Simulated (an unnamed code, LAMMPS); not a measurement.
# Mg2+ triflate in dimethyl carbonate and dimethoxyethane at 300 K (230 atoms): cheaper and dearer calculations compared, part 5 of 5

Aim: see how far forces, energy, pressure and gap of Mg2+ triflate in dimethyl carbonate and dimethoxyethane at 300 K (230 atoms) move when the settings change, and what each change costs. A setting counts as converged where the r.m.s. difference of forces stays under 1 % of the r.m.s. force.

unnamed code; Kohn-Sham DFT, PBE+D3(BJ), PAW (set soft_2), plane waves.

The cell: 53 C, 47 O, 112 H, 4 S, 12 F and 2 Mg. The network of contacts between molecules at the start is that of the classical potential that made the cell. The density was typed from a rule of thumb and may lie off the real one at this temperature. Only the Γ point is sampled, in a cell whose shortest periodic width is 14 Å.

So far, gap on the k-mesh (eV): step 15 (the reference in detail) 3.75.

### Step 16. Local order

Bonds and neighbours are counted at the geometry of the runs.

Density 1.17 g/cm³, 11.78 Å³ an atom.

g(r), total and by pair (bins of 0.2 Å):

| r (Å) | total | H-H | H-C | H-O | H-F | H-S | H-Mg |
| --- | --- | --- | --- | --- | --- | --- | --- |
| 1.00 | 2.29 | 0.00 | 10.20 | 0.00 | 0.00 | 0.00 | 0.00 |
| 1.20 | 1.76 | 0.00 | 6.90 | 0.00 | 0.00 | 0.00 | 0.00 |
| 1.40 | 1.67 | 0.00 | 0.00 | 0.00 | 0.00 | 0.00 | 0.00 |
| 1.60 | 0.22 | 0.58 | 0.00 | 0.00 | 0.00 | 0.00 | 0.00 |
| 1.80 | 1.20 | 4.77 | 0.00 | 0.00 | 0.00 | 0.00 | 0.00 |
| 2.00 | 0.89 | 0.17 | 0.34 | 3.50 | 0.00 | 0.00 | 0.00 |
| 2.20 | 1.09 | 0.55 | 0.84 | 2.00 | 0.32 | 0.00 | 0.00 |
| 2.40 | 0.83 | 1.03 | 0.56 | 0.67 | 0.29 | 0.00 | 0.00 |
| 2.60 | 0.94 | 1.02 | 1.00 | 0.94 | 0.95 | 0.00 | 0.00 |
| 2.80 | 0.78 | 0.77 | 0.87 | 0.93 | 0.80 | 0.61 | 0.00 |
| 3.00 | 0.66 | 0.86 | 0.52 | 0.90 | 0.71 | 0.00 | 0.00 |
| 3.20 | 0.88 | 0.93 | 1.21 | 0.61 | 0.63 | 0.48 | 4.67 |
| 3.40 | 0.82 | 0.92 | 0.85 | 0.77 | 0.70 | 0.62 | 0.84 |
| 3.60 | 1.00 | 1.06 | 1.05 | 1.09 | 0.92 | 1.48 | 1.11 |
| 3.80 | 1.01 | 0.90 | 1.08 | 0.85 | 0.94 | 1.50 | 3.01 |
| 4.00 | 1.04 | 0.97 | 1.21 | 0.90 | 0.90 | 0.76 | 2.43 |
| 4.20 | 1.02 | 1.13 | 0.99 | 1.15 | 0.78 | 1.09 | 0.28 |
| 4.40 | 1.04 | 1.07 | 1.03 | 1.03 | 1.25 | 0.99 | 0.76 |
| 4.60 | 1.03 | 1.09 | 1.03 | 0.98 | 1.10 | 1.14 | 0.00 |
| 4.80 | 1.12 | 1.14 | 1.07 | 1.07 | 0.83 | 1.37 | 0.42 |
| 5.00 | 1.03 | 1.04 | 0.98 | 1.17 | 1.03 | 1.34 | 0.57 |
| 5.20 | 1.06 | 0.85 | 1.12 | 1.12 | 1.27 | 1.34 | 0.72 |
| 5.40 | 1.00 | 0.88 | 1.08 | 0.93 | 0.94 | 1.24 | 0.49 |
| 5.60 | 1.00 | 1.00 | 0.96 | 1.06 | 1.17 | 0.84 | 0.61 |
| 5.80 | 1.01 | 1.07 | 0.90 | 0.97 | 0.98 | 1.00 | 0.15 |
| 6.00 | 1.02 | 0.92 | 1.04 | 0.98 | 0.94 | 1.54 | 1.20 |
| 6.20 | 1.03 | 0.97 | 0.91 | 1.16 | 1.07 | 1.50 | 0.76 |
| 6.40 | 1.00 | 0.91 | 1.14 | 1.02 | 1.04 | 0.71 | 1.40 |

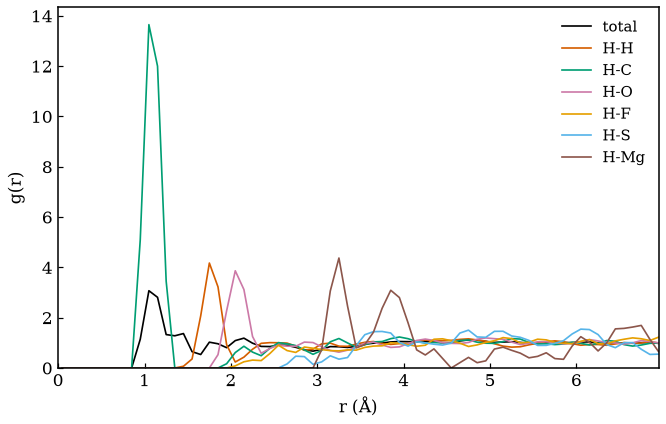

Pair distribution functions, lightly smoothed.

Bonds by pair of elements; cutoffs follow the first minimum of g(r), held within bounds set by covalent radii, and pairs that aren't listed don't count as bonded:

| pair A-B | cutoff (Å) | bonds | mean length (Å) | spread (Å) | shortest (Å) | B about A | A about B |
| --- | --- | --- | --- | --- | --- | --- | --- |
| H-C | 1.34 | 112 | 1.09 | 0.028 | 1.00 | 1 | 2.11 |
| C-C | 1.85 | 7 | 1.51 | 0.04 | 1.45 | 0.264 | 0.264 |
| C-O | 1.73 | 63 | 1.39 | 0.072 | 1.19 | 1.19 | 1.34 |
| C-F | 1.62 | 12 | 1.35 | 0.02 | 1.33 | 0.226 | 1 |
| C-S | 2.21 | 4 | 1.85 | 0.033 | 1.81 | 0.075 | 1 |
| O-S | 1.88 | 12 | 1.45 | 0.021 | 1.42 | 0.255 | 3 |
| O-Mg | 2.58 | 12 | 2.01 | 0.086 | 1.87 | 0.255 | 6 |

How many atoms have how many bonded neighbours:

| element | mean | 1 | 2 | 3 | 4 | 6 |
| --- | --- | --- | --- | --- | --- | --- |
| C | 3.87 | 0 | 0 | 7 | 46 | 0 |
| F | 1 | 12 | 0 | 0 | 0 | 0 |
| H | 1 | 112 | 0 | 0 | 0 | 0 |
| Mg | 6 | 0 | 0 | 0 | 0 | 2 |
| O | 1.85 | 12 | 30 | 5 | 0 | 0 |
| S | 4 | 0 | 0 | 0 | 4 | 0 |

By these cutoffs 87 % of C atoms have 4, all F atoms have 1, all H atoms have 1 and all Mg atoms have 6 bonded neighbours.

The surroundings of S198, which bears the longest force, nearest first, numbered as they follow in the input and with coordinates relative to it.

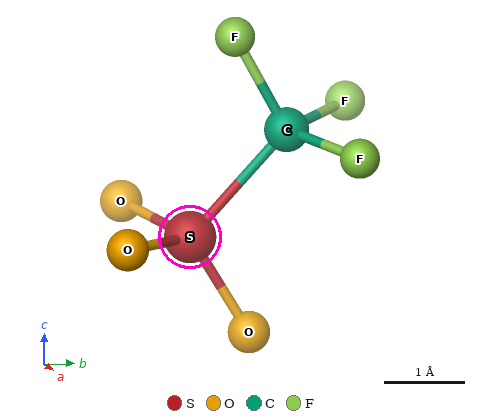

The atoms of the table, within 2.7 Å (arrows a, b, c point along x, y, z); some may hide others; the central atom is ringed.

| atom | x | y | z | distance (Å) | bonds | intrinsic-atomic-orbital charge (e) | Fx | Fy | Fz (eV/Å) |
| --- | --- | --- | --- | --- | --- | --- | --- | --- | --- |
| S198 | 0.00 | 0.00 | 0.00 | 0.00 | 4 | 2.27 | -5.13 | -0.34 | -2.10 |
| O199 | 1.00 | -1.00 | 0.01 | 1.42 | 2 | -0.99 | 2.88 | -1.21 | 0.17 |
| O200 | -0.06 | 0.76 | -1.23 | 1.45 | 1 | -0.94 | 0.81 | 1.05 | 0.12 |
| O197 | -1.32 | -0.61 | 0.29 | 1.48 | 1 | -0.96 | 0.68 | 0.67 | 0.85 |
| C201 | 0.32 | 1.17 | 1.37 | 1.83 | 4 | 0.55 | -0.78 | 1.03 | 1.42 |
| F203 | 1.43 | 1.88 | 1.14 | 2.62 | 1 | -0.24 | 0.10 | -0.35 | 0.31 |
| F204 | 0.37 | 0.50 | 2.57 | 2.65 | 1 | -0.27 | 0.49 | 0.33 | -0.77 |
| F202 | -0.68 | 2.12 | 1.57 | 2.73 | 1 | -0.29 | 0.62 | -1.00 | -0.73 |

The column of bonds counts only the pairs H-C within 1.34 Å, C-C within 1.85 Å, C-O within 1.73 Å, C-F within 1.62 Å, C-S within 2.21 Å, O-S within 1.88 Å, O-Mg within 2.58 Å; other neighbours, such as metal atoms beside each other in a compound, aren't counted, and periodic images can show an atom twice.

### Step 17. Results

| Property | Result |
| --- | --- |
| free energy per atom | -256.0440 eV/atom |
| pressure | 1.733 GPa |
| r.m.s. force component | 0.959 eV/Å |
| gap (highest filled to lowest empty level) | 3.752 eV |
| wall time of the 10 DFT runs | 24 min |

No finished run tests a higher cutoff or a denser k-mesh on its own, so convergence there is open. Of the numerical variants, scf.algorithm = "direct_min" (0.0012 %), support functions low (0.59 %) and support functions medium (0.60 %) stay within 1 % of the reference; cutoff 250 eV (36 %) and cutoff 200 eV (78 %) lie over 1 %. Among the changes of functional, dispersion, potentials or spin set against this reference, functional HSE06+D3(BJ) moves the forces most, by 332 meV/Å r.m.s. (35 %). At 230 atoms the fastest of the runs at a preset level, support functions low, takes roughly 3.7 times the time of plane waves (whose run also made extra analyses, so the like-for-like ratio is larger), in 15 SCF cycles against 11. Differences between support functions and plane waves include what basis error the plane-wave run still has. The gap changes by +1.81 eV with HSE06 (besides, the parameters of the dispersion term change with the functional).

The highest filled and lowest empty levels differ by 3.75 eV (at Γ alone); a semilocal functional tends to put such gaps too low. In a disordered cell it changes from sample to sample and from frame to frame. With the cutoffs above, 87 % of C atoms have 4, all F atoms have 1, all H atoms have 1 and all Mg atoms have 6 bonded neighbours.

What to keep in mind: The force components of 0.96 eV/Å r.m.s. come partly from thermal motion and partly from the difference between the classical potential and DFT, above all in bond lengths inside molecules. The pressure of 1.7 GPa is that of one thermal frame, in which the classical model's bond lengths enter as well as the volume, without the kinetic term and with the strain of bonds inside molecules.

Measured cost of this study's runs, whether or not they are used above (Mg2H112C53S4O47F12, 230 atoms), on shared hosts:

| program | run | level | k-mesh | cutoff | hardware | runs | wall time |
| --- | --- | --- | --- | --- | --- | --- | --- |
| unnamed code | SCF and DOS | PBE+D3(BJ) | 1×1×1 | 420 eV | 8 threads of Arm Neoverse V2 | 2 | 38 s to 2.6 min each |
| unnamed code | SCF and DOS (altered settings) | PBE+D3(BJ) | 1×1×1 | 250 eV | 8 threads of Arm Neoverse V2 | 1 | 21 s |
| unnamed code | SCF and DOS (altered settings) | PBE+D3(BJ) | 1×1×1 | 200 eV | 8 threads of Arm Neoverse V2 | 1 | 17 s |
| unnamed code | SCF and DOS | r2SCAN+D3(BJ) | 1×1×1 | 500 eV | 8 threads of Arm Neoverse V2 | 1 | 77 s |
| unnamed code | SCF and DOS | PBE+D3(BJ), low-accuracy support functions | 1×1×1 | 420 eV | 8 threads of Arm Neoverse V2 | 1 | 2.3 min |
| unnamed code | SCF and DOS | – | 1×1×1 | 420 eV | 8 threads of Arm Neoverse V2 | 1 | 49 s |
| unnamed code | SCF and DOS | HSE06+D3(BJ) | 1×1×1 | 420 eV | 8 threads of Arm Neoverse V2 | 1 | 13 min |
| unnamed code | SCF and DOS | PBE+D3(BJ), medium-accuracy support functions | 1×1×1 | 631 eV | 8 threads of Arm Neoverse V2 | 1 | 2.7 min |
| unnamed code | SCF and DOS | revPBE+D3(BJ) | 1×1×1 | 420 eV | 8 threads of Arm Neoverse V2 | 1 | 36 s |

[Hosts, paths, dates, database ids (printed as entryN), source tags and the programs' standing remarks are cut or masked in the printed files.]
